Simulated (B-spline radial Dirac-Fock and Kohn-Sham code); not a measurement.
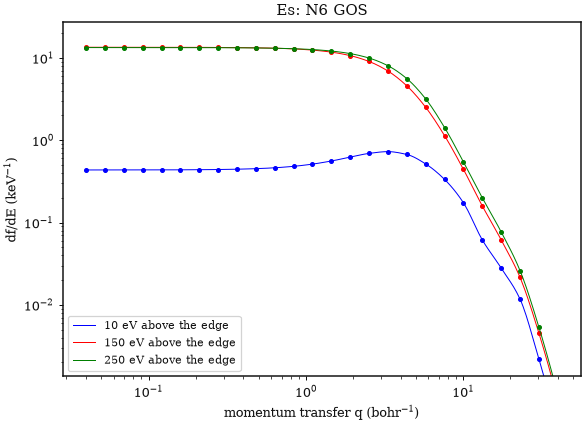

The generalised oscillator strength of one subshell against momentum transfer, at the energies in the key. System: neutral Es, N6 (4f5/2) edge at 573.1 eV (a computed orbital energy). The calculation used first Born approximation, a Dirac–Hartree–Slater potential with a Latter tail, continuum alone (no white lines) (a B-spline radial atomic code).

Q: Is there a maximum at finite q at 250 eV above the edge?

A: No marked one: the strength stays within 10 % of its optical limit until it falls off.

Q: What is the optical limit 250 eV above the edge?

A: 13.4 keV⁻¹.
